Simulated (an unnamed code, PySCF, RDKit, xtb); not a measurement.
# Solving AlSiNHF2, step by step

Given the formula AlSiNHF2 (odd number of electrons) and nothing else, which arrangement of the atoms is the most stable in the gas at 298.15 K, and what are its properties?

Plan: many cheap relaxations first (GFN2-xTB), then density-functional screening, relaxation at B3LYP-D3(BJ)/def2-SVP, vibrations and a final energy. The numbers are computed, not measured.

6 further runs of the same task are left out: 6 set aside as unsound or not needed.

**1. Possible bonding patterns**

A program enumerates the bonding patterns with one Lewis structure each (two rings at most, one unusual centre or charged pair), with their diastereomers. O–O, O–halogen and N–halogen bonds and N–N–N chains are not drawn. That gives 27 candidates.

c025 F[SiH](F)[N][Al]; c043 [F][Al@@H-]1[N][Si+]1F; c160 [N]=[Si@H-](F)[Al+][F]; c181 F[Si](F)[NH][Al]; c250 [N]=[Si-](F)(F)[AlH+]; c304 [NH][Si](F)(F)[Al]; c344 F[Si]1(F)[NH][Al]1; c376 [N]=[Si](F)[AlH][F]; c461 [N]=[Si+][AlH-]([F])[F]; c492 [N]=[SiH][Al]([F])[F]; c494 [NH-][Al+][Si](F)F; c517 [F][Al]1[N][Si@@H]1F; c537 N=[Si](F)[Al][F]; c558 [F][Al-]1([F])[NH+]=[Si]1; c562 [F][Al-]1([F])[N][SiH+]1; c580 [F][Al]/[N]=[SiH]\F; c605 [F][Al]([F])[N]=[SiH]; c608 [F][AlH]/[N]=[Si]/F; c623 [F][Al]1[NH][Si]1F; c669 [F][AlH]/[N]=[Si]\F; c718 [NH][Al]([F])[Si]F; c724 F[Si]1(F)[N][AlH]1; c791 [F][AlH-]([F])[N+]#[Si]; c804 [F][Al]/[N]=[SiH]/F; c824 F[Si](F)=[N][AlH]; c849 [F][Al][NH][Si]F; c887 N=[Si][Al]([F])[F].

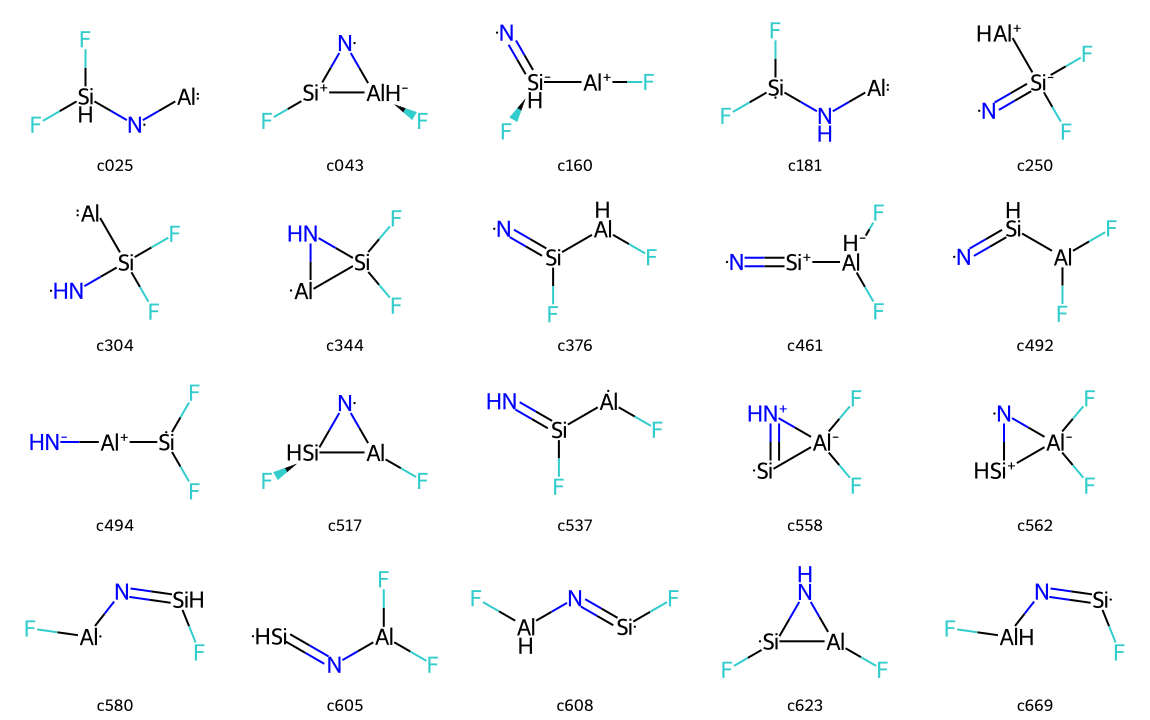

Structural formulas of the candidates (the first 20).

Candidates are built by distance geometry, with a force field where one applies, in up to four conformers (letters a to d). 6 starts with atoms placed at random are added, to find patterns that the rules miss.

**2. Search with GFN2-xTB**

All 71 starts are relaxed the same way. One of them, c250a (enumerated, embedded by distance geometry and UFF), in full:

start.xyz reads:

```xyz
6
c250a
Al    -3.587791    -1.384703     0.819727
F     -0.363563    -1.299419     0.116334
F     -1.866776     0.415767    -1.325228
N     -1.317504     0.935714     1.217657
Si    -1.623473    -0.214492     0.167887
H     -4.903108    -2.175533     1.299584
```

Run with:

```sh
$ xtb start.xyz --gfn 2 --opt --uhf 1
```

The program printed, cut to the lines that bear on the results:

```text
* xtb version 6.7.1
[...]
          :  # basis functions                  33          :
[...]
          :  # electrons                        27          :
[...]
          :  Hamiltonian                  GFN2-xTB          :
[...]
          :  net charge                          0          :
          :  unpaired electrons                  1          :
[...]
   *** convergence criteria satisfied after 21 iterations ***
[...]
   *** GEOMETRY OPTIMIZATION CONVERGED AFTER 35 ITERATIONS ***
[...]
   *** convergence criteria satisfied after 3 iterations ***
[...]
         ::                     SUMMARY                     ::
         :::::::::::::::::::::::::::::::::::::::::::::::::::::
         :: total energy             -15.767894597942 Eh    ::
         :: gradient norm              0.000324309119 Eh/a0 ::
         :: HOMO-LUMO gap              1.683865756150 eV    ::
         ::.................................................::
         :: SCC energy               -15.850792728791 Eh    ::
         :: -> isotropic ES            0.051562750952 Eh    ::
         :: -> anisotropic ES          0.012661663013 Eh    ::
         :: -> anisotropic XC         -0.019479857657 Eh    ::
         :: -> dispersion             -0.003786230794 Eh    ::
         :: repulsion energy           0.082898130849 Eh    ::
         :: add. restraining           0.000000000000 Eh    ::
         :: total charge              -0.000000000000 e     ::
         :::::::::::::::::::::::::::::::::::::::::::::::::::::
[...]
        14        1.0000           -0.2986254              -8.1260 (HOMO)
        15                         -0.2367445              -6.4421 (LUMO)
[...]
          | TOTAL ENERGY              -15.767894597942 Eh   |
          | GRADIENT NORM               0.000324309119 Eh/α |
          | HOMO-LUMO GAP               1.683865756150 eV   |
           -------------------------------------------------
[...]
```

**3. What the search left**

71 of the 71 relaxations converged; 43 ended on a minimum already found. 28 distinct structures remain, the lowest 22 here:

| label | start | SMILES after | spin | energy (kcal/mol) | note |
| --- | --- | --- | --- | --- | --- |
| c558a | drawn and random | [F][Al-]1([F])[NH+]=[Si]1 | doublet | 0.0 |  |
| c537c | drawn | N=[Si][Al]([F])[F] | doublet | 8.8 | bonds changed |
| c887b | drawn | N=[Si][Al]([F])[F] | doublet | 9.1 |  |
| c887a | drawn | N=[Si][Al]([F])[F] | doublet | 10.4 |  |
| c887c | drawn | N=[Si][Al]([F])[F] | doublet | 10.7 |  |
| c605a | drawn | [F][Al]([F])[N]=[SiH] | doublet | 12.2 |  |
| c492b | drawn | [F][Al]([F])[N]=[SiH] | doublet | 12.4 | bonds changed |
| c562b | drawn | [F][Al]1([F])[N][SiH]1 ‡ | doublet | 14.8 |  |
| c562a | drawn | [F][Al]1([F])[N][SiH]1 ‡ | doublet | 14.9 |  |
| c167 | random and drawn | [F][AlH-]([F])[N+]#[Si] | doublet | 16.0 |  |
| c160a | drawn | [F][Al][N][SiH]F | doublet | 19.6 | bonds changed |
| c804c | drawn | [F][Al]/[N]=[SiH]/F | doublet | 19.6 |  |
| c517a | drawn | [F][Al][N][SiH]F | doublet | 19.6 | bonds changed |
| c517b | drawn | [F][Al][N][SiH]F | doublet | 19.6 | bonds changed |
| c804a | drawn | [F][Al]/[N]=[SiH]/F | doublet | 19.8 |  |
| c580b | drawn | [F][Al]/[N]=[SiH]\F | doublet | 19.9 |  |
| c181b | drawn | [F][Al]1[NH][Si]1F | doublet | 20.7 | bonds changed |
| c461a | drawn | [N][Si][AlH]([F])[F] ‡ | doublet | 20.7 |  |
| c043b | drawn | [F][AlH][N][Si]F | doublet | 23.7 | bonds changed |
| c669a | drawn and random | [F][AlH]/[N]=[Si]\F | doublet | 23.8 |  |
| c608a | drawn | [F][AlH]/[N]=[Si]/F | doublet | 24.1 |  |
| c849b | drawn and random | [F][Al][NH][Si]F | doublet | 27.7 |  |

‡ marks the bonded skeleton alone, with all bonds drawn single: no Lewis structure was assigned that passes a check against the bond lengths.

GFN2-xTB has no spin polarisation, so it can't rank spin states and is rough for open shells.

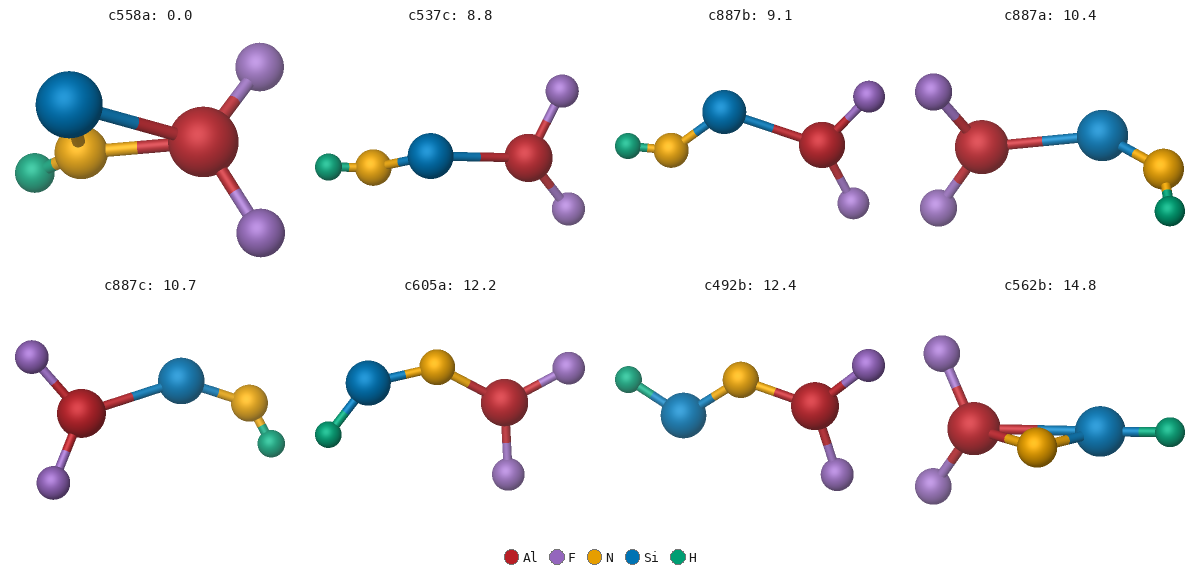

The 8 lowest minima that did not fall apart, with their GFN2-xTB energies in kcal/mol.

**4. Single points on the low minima**

A choice of the minima (the low ones first, few conformers of a pattern, up to a cap) and the lowest that fell apart get a single point at r2SCAN-D4/def2-SVP on the tight-binding geometry, and one at HF/STO-3G for comparison. Within 30 kcal/mol but not screened, among others: c887a, c887c, c517b, c669a, c608a, c849b, c849c. The first, c558a:

input.yaml reads:

```yaml
basis:
  gaussian: {orbitals: def2-SVP}
crystal:
  periodic: [false, false, false]
  atoms:
    - {symbol: Al, position_ang: [-1.758410, -0.470625, 0.966123]}
    - {symbol: F, position_ang: [-2.241178, 0.416202, 2.282141]}
    - {symbol: F, position_ang: [-0.669871, -1.662006, 1.349411]}
    - {symbol: N, position_ang: [-3.019095, -0.812679, -0.396382]}
    - {symbol: Si, position_ang: [-2.093540, 0.267830, -1.323337]}
    - {symbol: H, position_ang: [-3.854841, -1.324952, -0.644579]}
magnetization: {spin_polarized: true, initial_magnetization: 1}
hamiltonian: {xc: {name: r2SCAN}, dispersion: d4}
scf: {lower_state_search: off}
```

Run with:

```sh
$ dft run input.yaml --threads 2 --pin off --max-ram 4350MiB --events-out events.jsonl --progress --plain --runs-dir runs
```

The program printed, cut to the lines that bear on the results:

```text
Warning: RAYON_NUM_THREADS=2 ignored (pool sized by the plan → 2); use --threads N
Functional definition: r2SCAN
  name "r2SCAN"
[...]
915 factors; their error is unknown
[...]
mean field -21403.73386571 eV, -786.5727115930 hartree, gradient 6.9e-6 eV, S^2 0.759992; 0 other end points of the search recorded, 0 dependent functions left out
reference -21403.73388005 eV, -786.5727121200 hartree; 27, 26 occupied and 56, 57 virtual orbitals, 915 factors
Total energy: -21403.76643424 eV, -786.5739084643 hartree
Checks for a lower state left out: stability, starts, cluster_reference, orbital_swaps, neighbouring_geometries, increment
```

Run time: 3 s. Hardware: 2 threads of Arm Neoverse V1, shared host.

Relative energies in kcal/mol, each column from its lowest structure that stays in one piece:

| label | SMILES | spin | GFN2-xTB | HF/STO-3G | r2SCAN-D4/def2-SVP |
| --- | --- | --- | --- | --- | --- |
| c558a | [F][Al-]1([F])[NH+]=[Si]1 | doublet | 0.0 | 0.0 | 0.0 |
| c492b | [F][Al]([F])[N]=[SiH] | doublet | 12.4 | 3.1 | 14.9 |
| c181b | [F][Al]1[NH][Si]1F | doublet | 20.7 | 29.0 | 20.8 |
| c605a | [F][Al]([F])[N]=[SiH] | doublet | 12.2 | 24.8 | 21.8 |
| c562a | [F][Al]1([F])[N][SiH]1 ‡ | doublet | 14.9 | 14.0 | 21.8 |
| c562b | [F][Al]1([F])[N][SiH]1 ‡ | doublet | 14.8 | 14.4 | 21.9 |
| c043b | [F][AlH][N][Si]F | doublet | 23.7 | 16.2 | 28.3 |
| c537c | N=[Si][Al]([F])[F] | doublet | 8.8 | 32.9 | 33.7 |
| c887b | N=[Si][Al]([F])[F] | doublet | 9.1 | 33.3 | 33.9 |
| c804c | [F][Al]/[N]=[SiH]/F | doublet | 19.6 | 72.5 | 34.1 |
| c160a | [F][Al][N][SiH]F | doublet | 19.6 | 75.4 | 35.0 |
| c804a | [F][Al]/[N]=[SiH]/F | doublet | 19.8 | 75.6 | 35.1 |
| c517a | [F][Al][N][SiH]F | doublet | 19.6 | 82.6 | 37.6 |
| c167 | [F][AlH-]([F])[N+]#[Si] | doublet | 16.0 | 28.6 | 45.6 |
| c580b | [F][Al]/[N]=[SiH]\F | doublet | 19.9 | 105.3 | 46.1 |
| c461a | [N][Si][AlH]([F])[F] ‡ | doublet | 20.7 | 56.3 | 96.2 |

‡ marks the bonded skeleton alone, with all bonds drawn single: no Lewis structure was assigned that passes a check against the bond lengths.

Measured from c558a, GFN2-xTB misplaces c461a by 76 kcal/mol against r2SCAN-D4/def2-SVP, so minima dropped on its energies alone could hide the lowest isomer.

**5. A second chance for lost patterns**

Some ordinary bonding patterns rearranged or fell apart under GFN2-xTB. Their starts are relaxed at r2SCAN-D4/def2-SVP instead (label ending in r). The first, c537ar:

input.yaml reads:

```yaml
basis:
  gaussian: {orbitals: def2-SVP}
crystal:
  periodic: [false, false, false]
  atoms:
    - {symbol: Al, position_ang: [-1.652167, 0.998782, -0.272479]}
    - {symbol: F, position_ang: [-0.203893, -2.051136, 0.705316]}
    - {symbol: F, position_ang: [-3.232936, 1.949028, -0.467823]}
    - {symbol: "N", position_ang: [-3.065299, -1.881404, 0.927422]}
    - {symbol: Si, position_ang: [-1.697288, -1.171178, 0.546034]}
    - {symbol: H, position_ang: [-3.964746, -1.391168, 0.803797]}
magnetization: {spin_polarized: true, initial_magnetization: 1}
hamiltonian: {xc: {name: r2SCAN}, dispersion: d4}
relax: {f_tol: 0.01}
```

Run with:

```sh
$ dft run input.yaml --threads 2 --pin off --max-ram 4350MiB --events-out events.jsonl --progress --plain --runs-dir runs
```

The program printed, cut to the lines that bear on the results:

```text
Warning: RAYON_NUM_THREADS=2 ignored (pool sized by the plan → 2); use --threads N
[...]
[... 2 set-up lines as earlier in the session ...]
[...]
915 factors; their error is unknown
[...]
mean field -21400.69942192 eV, -786.4611978405 hartree, gradient 7.1e-5 eV, S^2 0.756244; 3 other end points of the search recorded, 0 dependent functions left out
[...]
reference -21400.69943608 eV, -786.4611983607 hartree; 27, 26 occupied and 56, 57 virtual orbitals, 915 factors
[...]
Atom 1 at    -0.384434    -1.647395     0.783488 Å, force    -0.001613     0.001057    -0.000528 eV/Å
Atom 2 at    -2.696939     2.253625    -0.258077 Å, force    -0.000058    -0.000224    -0.000055 eV/Å
Atom 3 at    -3.076986    -2.148802     0.952163 Å, force     0.000151     0.009099    -0.002836 eV/Å
Atom 4 at    -1.907066    -1.107012     0.600501 Å, force     0.000831    -0.005093     0.001625 eV/Å
Atom 5 at    -4.066008    -1.909338     0.899912 Å, force     0.000582    -0.004290     0.001309 eV/Å
Dipole moment:     0.013989     0.395254    -0.331710 e Å
```

It took 2.1 min on 2 threads of Arm Neoverse V1, shared host.

Energies at r2SCAN-D4/def2-SVP after that relaxation, from the lowest structure of the screen (which was not relaxed at this level):

| label | SMILES | spin | energy (kcal/mol) |
| --- | --- | --- | --- |
| c537ar | N=[Si](F)[Al][F] | doublet | 50.3 |
| c376ar | [N]=[Si](F)[AlH][F] | doublet | 81.7 |
| c492ar | [N]=[SiH][Al]([F])[F] | doublet | 63.0 |
| c517ar | [F][Al]1[N][Si@@H]1F | doublet | 32.8 |
| c724ar | F[Si]1(F)[N][AlH]1 | doublet | 41.7 |

(Part 1 of 3 ends here.)
